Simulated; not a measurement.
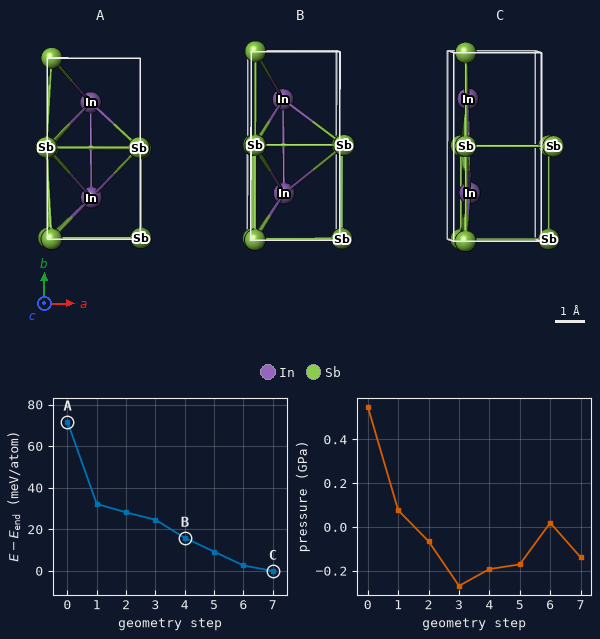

Frames of a relaxation of solid InSb$_{2}$ (a generated structure, set up in P1) (coarse preliminary run), marked on the history of the run. Style: ball-and-stick. Shown: the cell of the calculation, along the c axis.

Theory: DFT PBE, scalar-relativistic, plane waves, PAW. Settings: plane-wave cutoff 420 eV; k-point mesh 6 × 4 × 4; occupations gaussian; smearing width 0.2 eV; no spin polarisation; cell and atoms relaxed; force threshold 0.025 eV/Å; at most 60 steps.

### What happens along the run?

The run was cut off at its time limit before the relaxation converged, so the last structure is only a point on the way. Over 7 geometry steps the energy falls by 71.8 meV per atom. The largest force component goes from 0.51 to 0.018 eV/Å. Pressure: 0.55 GPa at the start and −0.14 GPa at the end. The largest move relative to the cell is that of an In atom, 0.82 Å along −a. By element the largest moves are In 0.82 Å, Sb 0.49 Å. The drawn cell changes as follows: a 3.203 → 3.033 Å (−5.3 %), b 6.255 → 6.508 Å (+4.0 %), c 8.714 → 8.902 Å (+2.2 %), α 89.2° → 90.1°, β 92.3° → 89.6°, γ 90.1° → 90.0°; the volume changes by +0.7 %. Some distances before and after: In–Sb 3.459 → 4.417 Å, In–Sb 3.578 → 4.362 Å, In–Sb 3.602 → 4.364 Å, In–Sb 3.633 → 3.314 Å. Bond angles that change, for instance: In–Sb–Sb 62.1° → 87.9°, In–Sb–Sb 117.9° → 92.1°, In–In–Sb 62.1° → 87.9°. The space group stays P1 (No. 1). From step 0 to 4: an In atom moves most (0.28 Å), volume +1.1 %, energy −55.9 meV per atom. From step 4 to 7: an In atom moves most (0.55 Å), volume −0.4 %, energy −15.9 meV per atom.

```tsv
step	E − E(0), meV/atom	largest force component, eV/Å	pressure, GPa	volume, Å³/atom
0	0.00	0.5084	0.55	29.071
1	-39.57	0.2041	0.08	29.322
2	-43.63	0.0589	-0.07	29.416
3	-47.14	0.0703	-0.27	29.467
4	-55.86	0.0946	-0.19	29.401
5	-62.47	0.0719	-0.17	29.389
6	-69.14	0.0410	0.02	29.218
7	-71.77	0.0182	-0.14	29.279
```

Cost: the PBE cell relaxation behind this (6 atoms in its input) was stopped at its time limit after 6 min of wall time on one thread of Arm Neoverse V2, with a peak memory of 0.6 GiB. The command was `dft run input.yaml --threads 1 --pin off --max-ram 2560MiB --backend cpu --events-out ev --progress --plain --runs-dir out`. The host was shared, so the time is rough. The program was a development build.
